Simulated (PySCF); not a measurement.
**Geometry relaxation, with input and output: Si$_{2}$NH$_{6}$F**

The run: geometry relaxation of Si$_{2}$NH$_{6}$F, SMILES N[SiH2][SiH2]F. Method and program: PBE0-D3(BJ)/def2-SVP geometry optimisation, gas phase (PySCF 2.14.0).

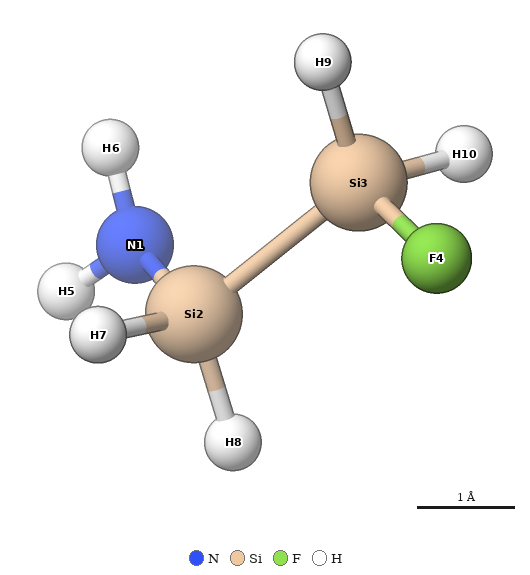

**Figure 1.** The structure as given in the input (ball-and-stick view, seen at a tilt; atoms are numbered from 1 in the order of the input).

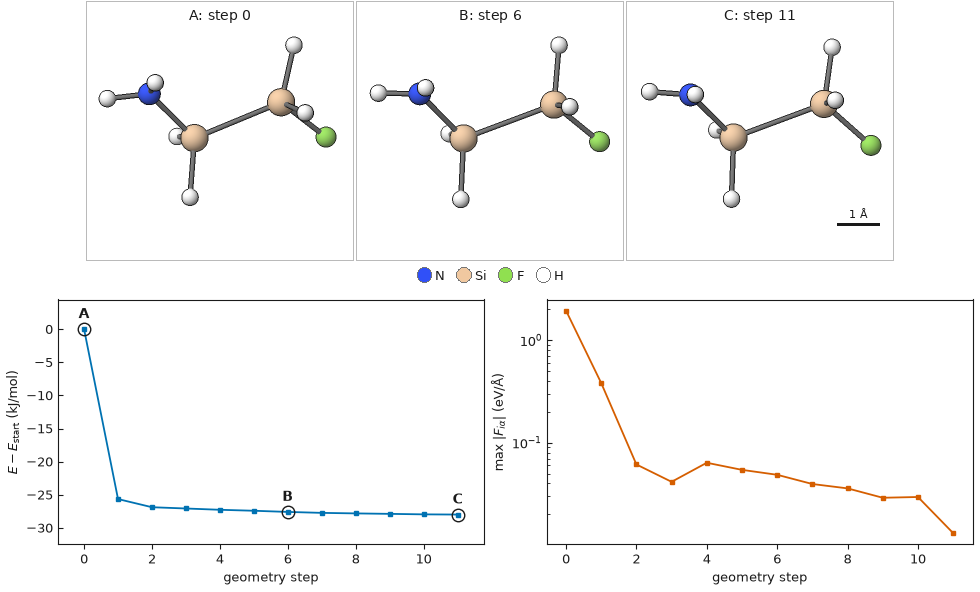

**Figure 2.** Frames of the relaxation (ball-and-stick view, seen at a tilt) above the curves, on which the letters mark them (steps are counted from 0).

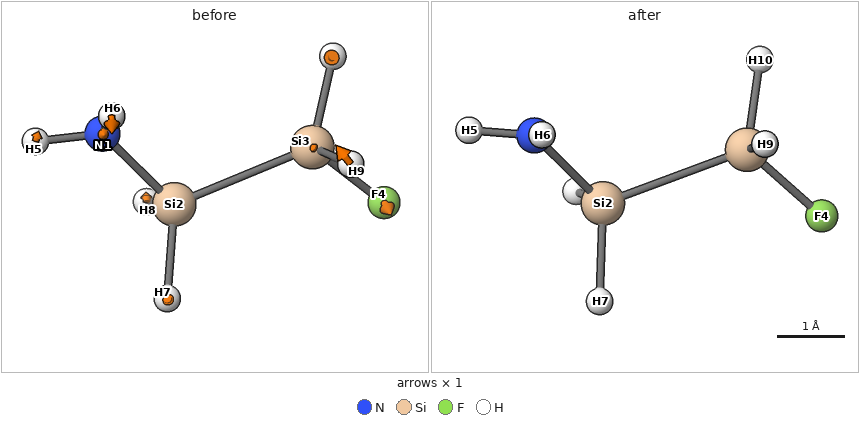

**Figure 3.** Before (left) and after (right) the relaxation, at one scale (ball-and-stick view, seen at a tilt). The orange arrows give the displacements, at true length. The largest move after the best rigid fit is that of H9, 0.39 Å. Largest moves by element: H 0.39 Å, F 0.32 Å, N 0.16 Å, Si 0.11 Å. Among the contacts that change: Si2–Si3 2.285 → 2.344 Å, Si3–H10 1.449 → 1.493 Å, N1–Si2 1.698 → 1.739 Å, Si2–H8 1.455 → 1.494 Å. Among the angles that change: Si2–Si3–H10 120.0° → 111.5°, F4–Si3–H9 100.1° → 107.7°, Si2–Si3–H9 117.0° → 110.1°. After 11 geometry steps the energy has fallen by 28.0 kJ/mol. The largest force component goes from 1.9 to 0.013 eV/Å. (Atoms are counted from 1 in the order of the input.)

The input that produced these results follows, with the program's output.

### The input
```
{"job": {"xc": "PBE0", "basis": "def2-SVP", "d3": "d3bj", "grid": 1, "shake": 0.01, "kind": "geom"}, "charge": 0, "multiplicity": 1}
N     -1.657930     0.058220    -0.567500
Si    -0.505480    -0.451560     0.570320
Si     1.500270     0.273550    -0.250880
F      2.689320    -0.420920     0.670550
H     -2.631970    -0.236610    -0.474140
H     -1.682180     1.045940    -0.886290
H     -0.737280     0.018230     1.955360
H     -0.673560    -1.896800     0.603850
H      1.827340     1.703730    -0.060650
H      1.921910    -0.114720    -1.581690
```

The first line tells a small driver script what to run in PySCF; the rest is the geometry in Å.

Launch command:
```bash
OMP_NUM_THREADS=1 python <driver script> task.json out
```

### Output
```
step   0  E = -736.53616857  max force = 0.037900
step   1  E = -736.54593795  max force = 0.007433
step   2  E = -736.54640749  max force = 0.001191
step   3  E = -736.54648074  max force = 0.000808
step   4  E = -736.54655454  max force = 0.001239
step   5  E = -736.54661045  max force = 0.001056
step   6  E = -736.54667787  max force = 0.000946
step   7  E = -736.54673221  max force = 0.000769
step   8  E = -736.54676322  max force = 0.000697
step   9  E = -736.54678922  max force = 0.000563
step  10  E = -736.54681814  max force = 0.000574
step  11  E = -736.54682932  max force = 0.000255
optimisation converged
```

### Trajectory as extended XYZ (Å, eV, eV/Å), 12 frames, from step=0 to step=11
```
10
Properties=species:S:1:pos:R:3:forces:R:3 step=0 energy=-20042.17000
N    -1.6579    0.0582   -0.5675   -1.3804   1.5899  -1.2634
Si   -0.5055   -0.4516    0.5703   -0.3104   0.0111   0.3756
Si    1.5003    0.2736   -0.2509    1.9489  -0.2077   1.1778
F     2.6893   -0.4209    0.6705   -0.4371  -0.0697   0.0328
H    -2.6320   -0.2366   -0.4741    0.3068  -0.1118   0.0031
H    -1.6822    1.0459   -0.8863    0.1562  -0.8900   0.3109
H    -0.7373    0.0182    1.9554    0.2003   0.1867   0.4435
H    -0.6736   -1.8968    0.6038    0.2601  -0.8226   0.0941
H     1.8273    1.7037   -0.0607   -0.4545   0.4901  -0.1551
H     1.9219   -0.1147   -1.5817   -0.2898  -0.1760  -1.0194
10
Properties=species:S:1:pos:R:3:forces:R:3 step=1 energy=-20042.43584
N    -1.6913    0.1221   -0.6378    0.0656   0.0495   0.0353
Si   -0.5195   -0.4391    0.5203   -0.0734  -0.0893   0.0139
Si    1.6042    0.2371   -0.1859   -0.3822  -0.0436   0.0884
F     2.6529   -0.5043    0.8199    0.1937   0.0425  -0.0247
H    -2.6504   -0.1945   -0.5400   -0.0296  -0.0215  -0.0140
H    -1.6834    1.1118   -0.8623   -0.0391   0.0136  -0.0327
H    -0.7006    0.0366    1.9360   -0.0004  -0.0091   0.0184
H    -0.5794   -1.9330    0.5610   -0.0197   0.0147  -0.0109
H     1.7415    1.7173   -0.0409    0.1567   0.0175  -0.0630
H     1.8768   -0.1741   -1.5922    0.1283   0.0257  -0.0109
10
Properties=species:S:1:pos:R:3:forces:R:3 step=2 energy=-20042.44862
N    -1.7013    0.1232   -0.6316    0.0520   0.0551   0.0414
Si   -0.5316   -0.4444    0.5265   -0.0613  -0.0169  -0.0012
Si    1.5966    0.2384   -0.1825   -0.0571  -0.0202   0.0539
F     2.6796   -0.4812    0.8064    0.0523  -0.0015   0.0091
H    -2.6599   -0.2004   -0.5438    0.0100  -0.0206  -0.0122
H    -1.6994    1.1127   -0.8594   -0.0179  -0.0124  -0.0115
H    -0.7153    0.0241    1.9453    0.0129  -0.0086  -0.0044
H    -0.5964   -1.9375    0.5589   -0.0018   0.0086  -0.0160
H     1.7774    1.7172   -0.0579    0.0077   0.0141  -0.0391
H     1.9010   -0.1721   -1.5840    0.0032   0.0024  -0.0199
10
Properties=species:S:1:pos:R:3:forces:R:3 step=3 energy=-20042.45061
N    -1.6974    0.1297   -0.6264    0.0269   0.0415   0.0343
Si   -0.5348   -0.4468    0.5329   -0.0196   0.0008   0.0017
Si    1.5934    0.2360   -0.1785    0.0201  -0.0131   0.0201
F     2.6933   -0.4716    0.8027   -0.0026   0.0109  -0.0070
H    -2.6546   -0.2011   -0.5520    0.0106  -0.0174  -0.0148
H    -1.6986    1.1190   -0.8542   -0.0073  -0.0075  -0.0022
H    -0.7177    0.0143    1.9536    0.0044  -0.0068  -0.0010
H    -0.6023   -1.9394    0.5549   -0.0061  -0.0007  -0.0136
H     1.7766    1.7170   -0.0733   -0.0137   0.0020  -0.0153
H     1.8929   -0.1772   -1.5816   -0.0127  -0.0098  -0.0022
10
Properties=species:S:1:pos:R:3:forces:R:3 step=4 energy=-20042.45262
N    -1.6864    0.1454   -0.6144   -0.0174   0.0199   0.0120
Si   -0.5371   -0.4509    0.5451    0.0342   0.0111   0.0097
Si    1.5886    0.2308   -0.1750    0.0637   0.0004  -0.0275
F     2.7129   -0.4536    0.7961   -0.0361   0.0168  -0.0117
H    -2.6402   -0.1996   -0.5697    0.0085  -0.0085  -0.0171
H    -1.6916    1.1351   -0.8376    0.0030   0.0020   0.0107
H    -0.7201   -0.0049    1.9700   -0.0038  -0.0066   0.0030
H    -0.6130   -1.9428    0.5452   -0.0122  -0.0066  -0.0065
H     1.7657    1.7152   -0.1028   -0.0238  -0.0060   0.0122
H     1.8719   -0.1947   -1.5790   -0.0160  -0.0227   0.0152
10
Properties=species:S:1:pos:R:3:forces:R:3 step=5 energy=-20042.45414
N    -1.6748    0.1646   -0.5998   -0.0396   0.0041  -0.0090
Si   -0.5367   -0.4550    0.5566    0.0538   0.0112   0.0114
Si    1.5851    0.2244   -0.1755    0.0543   0.0092  -0.0500
F     2.7294   -0.4330    0.7901   -0.0329   0.0134  -0.0046
H    -2.6240   -0.1946   -0.5897    0.0049  -0.0017  -0.0135
H    -1.6834    1.1565   -0.8115    0.0064   0.0090   0.0193
H    -0.7206   -0.0269    1.9863   -0.0040  -0.0062   0.0051
H    -0.6250   -1.9461    0.5326   -0.0145  -0.0065  -0.0011
H     1.7494    1.7117   -0.1344   -0.0206  -0.0081   0.0218
H     1.8513   -0.2217   -1.5767   -0.0077  -0.0244   0.0207
10
Properties=species:S:1:pos:R:3:forces:R:3 step=6 energy=-20042.45597
N    -1.6607    0.1950   -0.5767   -0.0394  -0.0071  -0.0300
Si   -0.5340   -0.4617    0.5694    0.0458   0.0049   0.0088
Si    1.5818    0.2141   -0.1813    0.0148   0.0087  -0.0486
F     2.7497   -0.3991    0.7835   -0.0097   0.0069   0.0068
H    -2.6017   -0.1820   -0.6178   -0.0013   0.0025  -0.0024
H    -1.6743    1.1918   -0.7615    0.0044   0.0131   0.0246
H    -0.7172   -0.0616    2.0070    0.0021  -0.0043   0.0059
H    -0.6442   -1.9507    0.5108   -0.0131  -0.0028   0.0019
H     1.7221    1.7044   -0.1827   -0.0108  -0.0057   0.0171
H     1.8294   -0.2703   -1.5728    0.0071  -0.0161   0.0161
10
Properties=species:S:1:pos:R:3:forces:R:3 step=7 energy=-20042.45745
N    -1.6497    0.2287   -0.5492   -0.0150  -0.0083  -0.0395
Si   -0.5298   -0.4709    0.5785    0.0166  -0.0028   0.0060
Si    1.5792    0.2021   -0.1926   -0.0207  -0.0014  -0.0237
F     2.7698   -0.3546    0.7778    0.0104   0.0011   0.0133
H    -2.5805   -0.1624   -0.6429   -0.0075   0.0027   0.0118
H    -1.6696    1.2318   -0.6936   -0.0016   0.0110   0.0224
H    -0.7073   -0.1026    2.0251    0.0107  -0.0014   0.0045
H    -0.6670   -1.9561    0.4833   -0.0078   0.0017   0.0000
H     1.6879    1.6938   -0.2408   -0.0027  -0.0002   0.0016
H     1.8178   -0.3297   -1.5677    0.0175  -0.0024   0.0037
10
Properties=species:S:1:pos:R:3:forces:R:3 step=8 energy=-20042.45830
N    -1.6451    0.2545   -0.5257    0.0129  -0.0054  -0.0358
Si   -0.5254   -0.4801    0.5809   -0.0119  -0.0066   0.0050
Si    1.5778    0.1920   -0.2061   -0.0291  -0.0081   0.0028
F     2.7831   -0.3134    0.7741    0.0130  -0.0043   0.0143
H    -2.5691   -0.1428   -0.6521   -0.0104   0.0025   0.0212
H    -1.6714    1.2625   -0.6296   -0.0073   0.0056   0.0139
H    -0.6915   -0.1367    2.0349    0.0158   0.0003   0.0023
H    -0.6860   -1.9612    0.4585   -0.0020   0.0042  -0.0043
H     1.6571    1.6835   -0.2926    0.0014   0.0035  -0.0125
H     1.8212   -0.3785   -1.5643    0.0176   0.0082  -0.0070
10
Properties=species:S:1:pos:R:3:forces:R:3 step=9 energy=-20042.45900
N    -1.6490    0.2640   -0.5164    0.0290  -0.0036  -0.0241
Si   -0.5225   -0.4849    0.5751   -0.0283  -0.0069   0.0036
Si    1.5788    0.1869   -0.2167   -0.0177  -0.0063   0.0192
F     2.7830   -0.2954    0.7772    0.0064  -0.0038   0.0089
H    -2.5741   -0.1321   -0.6398   -0.0092   0.0034   0.0223
H    -1.6791    1.2744   -0.5957   -0.0103   0.0007   0.0047
H    -0.6748   -0.1496    2.0328    0.0154  -0.0014   0.0014
H    -0.6939   -1.9640    0.4446    0.0008   0.0036  -0.0072
H     1.6442    1.6782   -0.3175    0.0039   0.0035  -0.0193
H     1.8383   -0.3977   -1.5657    0.0102   0.0110  -0.0095
10
Properties=species:S:1:pos:R:3:forces:R:3 step=10 energy=-20042.45979
N    -1.6597    0.2700   -0.5098    0.0295  -0.0013  -0.0033
Si   -0.5195   -0.4902    0.5615   -0.0254  -0.0054   0.0045
Si    1.5815    0.1824   -0.2310    0.0034   0.0025   0.0267
F     2.7745   -0.2796    0.7867   -0.0054   0.0018  -0.0022
H    -2.5911   -0.1203   -0.6038   -0.0075   0.0020   0.0154
H    -1.6942    1.2824   -0.5600   -0.0072  -0.0006  -0.0082
H    -0.6466   -0.1602    2.0230    0.0067  -0.0062   0.0007
H    -0.7003   -1.9676    0.4266    0.0036   0.0012  -0.0089
H     1.6352    1.6735   -0.3451    0.0049   0.0007  -0.0177
H     1.8710   -0.4105   -1.5703   -0.0026   0.0054  -0.0070
10
Properties=species:S:1:pos:R:3:forces:R:3 step=11 energy=-20042.46009
N    -1.6628    0.2736   -0.5044    0.0105  -0.0016   0.0028
Si   -0.5183   -0.4938    0.5571   -0.0076   0.0006   0.0059
Si    1.5816    0.1815   -0.2369    0.0067   0.0053   0.0131
F     2.7721   -0.2677    0.7896   -0.0061   0.0037  -0.0025
H    -2.5967   -0.1142   -0.5856   -0.0050   0.0023   0.0093
H    -1.6992    1.2867   -0.5432    0.0002  -0.0012  -0.0100
H    -0.6336   -0.1704    2.0212   -0.0011  -0.0079   0.0010
H    -0.7029   -1.9700    0.4155    0.0048   0.0000  -0.0079
H     1.6298    1.6718   -0.3641    0.0023  -0.0007  -0.0087
H     1.8809   -0.4177   -1.5714   -0.0049  -0.0004  -0.0030
```

### Summary

| quantity | value |
| --- | --- |
| outcome | converged |
| total energy | −736.546829 hartree |
| dipole moment | 2.86 D |
| point group | C1 |
| hardware | 1 CPU thread, shared host |
| wall time | 34 s |
| peak memory | 0.39 GiB |

Hardware used: one thread of Arm Neoverse V1. The machine was shared with other jobs.
